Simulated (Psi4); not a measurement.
# BNH2O (SMILES BN=O): MP2/def2-SVP (density fitting, density fitting for correlation, sweep point 4)

What is the vertical ionisation energy of BNH2O at MP2/def2-SVP (density fitting, density fitting for correlation, sweep point 4)? The job is set up through a Python script.

Program for the calculation: Psi4 1.11.

## Step 1: The structure to begin with

BNH2O has 5 atoms, charge 0, and is taken as a singlet. As SMILES, `BN=O`. Geometry: relaxed at GFN2-xTB.

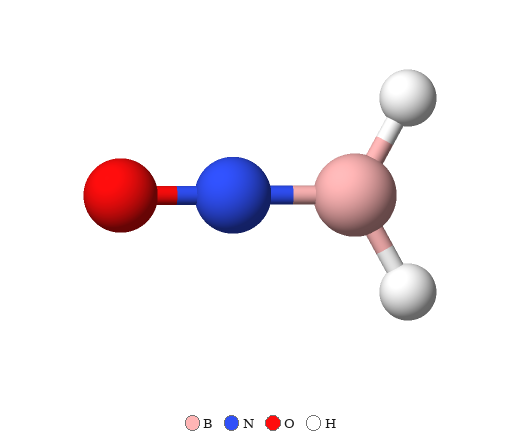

Viewed from a chosen angle; boron pink, nitrogen blue, oxygen red, hydrogen white.

## Step 2: A single-point energy at MP2/def2-SVP (density fitting, density fitting for correlation, sweep point 4)

File bh2no.py:

```python
import psi4

psi4.set_memory('1600 MB')
psi4.set_num_threads(1)
psi4.core.set_output_file('run.log', False)

mol = psi4.geometry("""
0 1
B     -0.303260     0.384710    -0.206480
N      0.435210    -0.552070     0.296940
O      1.113730    -1.415380     0.760240
H     -1.158940     0.091910    -0.941520
H     -0.086740     1.490830     0.090820
symmetry c1
""")

psi4.set_options({
    'basis': 'def2-SVP',
    'puream': True,
    'scf_type': 'df',
    'num_frozen_docc': 3,
})

energy_value = psi4.energy("mp2", molecule=mol)
print(f'mp2 energy: {energy_value:.10f} Eh')
```

Launch:

```
$ python bh2no.py
```

run.log:

```text
=> Loading Basis Set <=

    Name: DEF2-SVP
    Role: ORBITAL
    Keyword: BASIS

         ---------------------------------------------------------
                                   SCF
                              RHF Reference
                        1 Threads,   1525 MiB Core
         ---------------------------------------------------------

  ==> Geometry <==

    Molecular point group: c1
    Full point group: C1

    Geometry (in Angstrom), charge = 0, multiplicity = 1:

       Center              X                  Y                   Z               Mass
    ------------   -----------------  -----------------  -----------------  -----------------
         B           -0.752187545389     0.955081112578    -0.513002225554    11.009305360000
         N           -0.013717545389     0.018301112578    -0.009582225554    14.003074004430
         O            0.664802454611    -0.845008887422     0.453717774446    15.994914619570
         H           -1.607867545389     0.662281112578    -1.248042225554     1.007825032230
         H           -0.535667545389     2.061201112578    -0.215702225554     1.007825032230

  Running in c1 symmetry.

  Rotational constants: A =      8.01794  B =      0.35052  C =      0.33584 [cm^-1]
  Rotational constants: A = 240371.76831  B =  10508.39335  C =  10068.23847 [MHz]
  Nuclear repulsion =   58.612788367927152

  Charge       = 0
  Multiplicity = 1
  Electrons    = 22
  Nalpha       = 11
  Nbeta        = 11

  ==> Algorithm <==

  SCF Algorithm Type is DF.
  DIIS enabled.
  MOM disabled.
  Fractional occupation disabled.
  Guess Type is SAD.
  Energy threshold   = 1.00e-08
  Density threshold  = 1.00e-08
  Integral threshold = 1.00e-12

  ==> Primary Basis <==

  Basis Set: DEF2-SVP
    Blend: DEF2-SVP
    Number of shells: 24
    Number of basis functions: 52
    Number of Cartesian functions: 55
    Spherical Harmonics?: true
    Max angular momentum: 2

   => Loading Basis Set <=

    Name: (DEF2-SVP AUX)
    Role: JKFIT
    Keyword: DF_BASIS_SCF

  ==> Integral Setup <==

  DFHelper Memory: AOs need 0.006 GiB; user supplied 1.118 GiB.
  SCF_SUBTYPE=INCORE selected. In-core MEM_DF algorithm will be used.
  Using in-core AOs.

  ==> MemDFJK: Density-Fitted J/K Matrices <==

    J tasked:                   Yes
    K tasked:                   Yes
    wK tasked:                   No
    Memory [MiB]:              1144
    Algorithm:                 Core
    Schwarz Cutoff:           1E-12
    Mask sparsity (%):       0.0740
    Fitting Condition:        1E-10

   => Auxiliary Basis Set <=

  Basis Set: (DEF2-SVP AUX)
    Blend: DEF2-UNIVERSAL-JKFIT
    Number of shells: 87
    Number of basis functions: 265
    Number of Cartesian functions: 315
    Spherical Harmonics?: true
    Max angular momentum: 4

  Minimum eigenvalue in the overlap matrix is 5.0585647075E-03.
  Reciprocal condition number of the overlap matrix is 1.1460905099E-03.
    Using symmetric orthogonalization.

  ==> Pre-Iterations <==

  SCF Guess: Superposition of Atomic Densities via on-the-fly atomic UHF (no occupation information).

   -------------------------
    Irrep   Nso     Nmo
   -------------------------
     A         52      52
   -------------------------
    Total      52      52
   -------------------------

  ==> Iterations <==

                           Total Energy        Delta E     RMS |[F,P]|

   @DF-RHF iter SAD:  -154.16568143079428   -1.54166e+02   0.00000e+00
   @DF-RHF iter   1:  -154.86833097696388   -7.02650e-01   5.36975e-03 ADIIS/DIIS
   @DF-RHF iter   2:  -154.91311266420112   -4.47817e-02   2.34534e-03 ADIIS/DIIS
   @DF-RHF iter   3:  -154.92238905137305   -9.27639e-03   9.18452e-04 ADIIS/DIIS
   @DF-RHF iter   4:  -154.92525902301614   -2.86997e-03   4.27918e-04 ADIIS/DIIS
   @DF-RHF iter   5:  -154.92598957899341   -7.30556e-04   1.78099e-04 ADIIS/DIIS
   @DF-RHF iter   6:  -154.92607892205049   -8.93431e-05   7.26989e-05 DIIS
   @DF-RHF iter   7:  -154.92609697295305   -1.80509e-05   1.93014e-05 DIIS
   @DF-RHF iter   8:  -154.92609816247534   -1.18952e-06   5.70403e-06 DIIS
   @DF-RHF iter   9:  -154.92609828583920   -1.23364e-07   1.80738e-06 DIIS
   @DF-RHF iter  10:  -154.92609829909628   -1.32571e-08   4.35211e-07 DIIS
   @DF-RHF iter  11:  -154.92609829969604   -5.99755e-10   3.99231e-08 DIIS
   @DF-RHF iter  12:  -154.92609829970255   -6.50857e-12   5.38559e-09 DIIS
  Energy and wave function converged.

  ==> Post-Iterations <==

    Orbital Energies [Eh]
    ---------------------

    Doubly Occupied:

       1A    -20.671878     2A    -15.727024     3A     -7.619732
       4A     -1.538955     5A     -1.069866     6A     -0.779760
       7A     -0.714022     8A     -0.657084     9A     -0.618349
      10A     -0.505756    11A     -0.406535

    Virtual:

      12A      0.056000    13A      0.140726    14A      0.219037
      15A      0.261787    16A      0.334881    17A      0.341098
      18A      0.394080    19A      0.469998    20A      0.497328
      21A      0.875889    22A      0.883125    23A      0.892584
      24A      0.980077    25A      1.005554    26A      1.059755
      27A      1.131784    28A      1.156204    29A      1.219116
      30A      1.288705    31A      1.383718    32A      1.429699
      33A      1.562277    34A      1.589914    35A      1.660862
      36A      1.922068    37A      1.967731    38A      1.983552
      39A      2.050811    40A      2.305563    41A      2.432520
      42A      2.487427    43A      2.493300    44A      2.612136
      45A      2.923252    46A      2.980362    47A      3.043410
      48A      3.107142    49A      3.398834    50A      3.661852
      51A      3.765419    52A      4.212908

    Final Occupation by Irrep:
              A
    DOCC [    11 ]
    NA   [    11 ]
    NB   [    11 ]

  @DF-RHF Final Energy:  -154.92609829970255

   => Energetics <=

    Nuclear Repulsion Energy =             58.6127883679271520
    One-Electron Energy =                -326.4598487588451121
    Two-Electron Energy =                 112.9209620912153866
    Total Energy =                       -154.9260982997025451

Computation Completed

Properties will be evaluated at   0.000000,   0.000000,   0.000000 [a0]

Properties computed using the SCF density matrix

 Multipole Moments:

 ------------------------------------------------------------------------------------
     Multipole            Electronic (a.u.)      Nuclear  (a.u.)        Total (a.u.)
 ------------------------------------------------------------------------------------

 L = 1.  Multiply by 2.5417464519 to convert [e a0] to [Debye]
 Dipole X            :          1.0499138           -1.2889368           -0.2390231
 Dipole Y            :         -1.3348553            1.6382498            0.3033946
 Dipole Z            :          0.7181082           -0.8807805           -0.1626723
 Magnitude           :                                                    0.4190973

 ------------------------------------------------------------------------------------

	total time  =          1 seconds =       0.02 minutes

  //>>>>>>>>>>>>>>>>>>>>>>>>>>>>>>>>>>>//
  //               DFMP2               //
  //<<<<<<<<<<<<<<<<<<<<<<<<<<<<<<<<<<<//

   => Loading Basis Set <=

    Name: (DEF2-SVP AUX)
    Role: RIFIT
    Keyword: DF_BASIS_MP2

	 --------------------------------------------------------
	                          DF-MP2
	      2nd-Order Density-Fitted Moller-Plesset Theory
	              RMP2 Wavefunction,   1 Threads

	 --------------------------------------------------------

   => Auxiliary Basis Set <=

  Basis Set: (DEF2-SVP AUX)
    Blend: DEF2-SVP-RI
    Number of shells: 60
    Number of basis functions: 172
    Number of Cartesian functions: 195
    Spherical Harmonics?: true
    Max angular momentum: 3

	 --------------------------------------------------------
	                 NBF =    52, NAUX =   172
	 --------------------------------------------------------
	   CLASS    FOCC     OCC    AOCC    AVIR     VIR    FVIR
	   PAIRS       3      11       8      41      41       0
	 --------------------------------------------------------

	-----------------------------------------------------------
	 ==================> DF-MP2 Energies <====================
	-----------------------------------------------------------
	 Reference Energy          =    -154.9260982997025451 [Eh]
	 Singles Energy            =      -0.0000000000000000 [Eh]
	 Same-Spin Energy          =      -0.1105474182177100 [Eh]
	 Opposite-Spin Energy      =      -0.3274121709195333 [Eh]
	 Correlation Energy        =      -0.4379595891372434 [Eh]
	 Total Energy              =    -155.3640578888397954 [Eh]
	-----------------------------------------------------------
	 ================> DF-SCS-MP2 Energies <==================
	-----------------------------------------------------------
	 SCS Same-Spin Scale       =       0.3333333333333333 [-]
	 SCS Opposite-Spin Scale   =       1.2000000000000000 [-]
	 SCS Same-Spin Energy      =      -0.0368491394059033 [Eh]
	 SCS Opposite-Spin Energy  =      -0.3928946051034400 [Eh]
	 SCS Correlation Energy    =      -0.4297437445093433 [Eh]
	 SCS Total Energy          =    -155.3558420442118972 [Eh]
	-----------------------------------------------------------

	total time  =          0 seconds =       0.00 minutes
```

On the terminal:

```text
mp2 energy: -155.3640578888 Eh
```

Run time: 2.3 s. Hardware: 1 thread of Intel Xeon Platinum 8259CL at 2.50GHz (Skylake/Cascade Lake), shared host; peak memory 0.19 GiB.

[end of part 1 of 2]
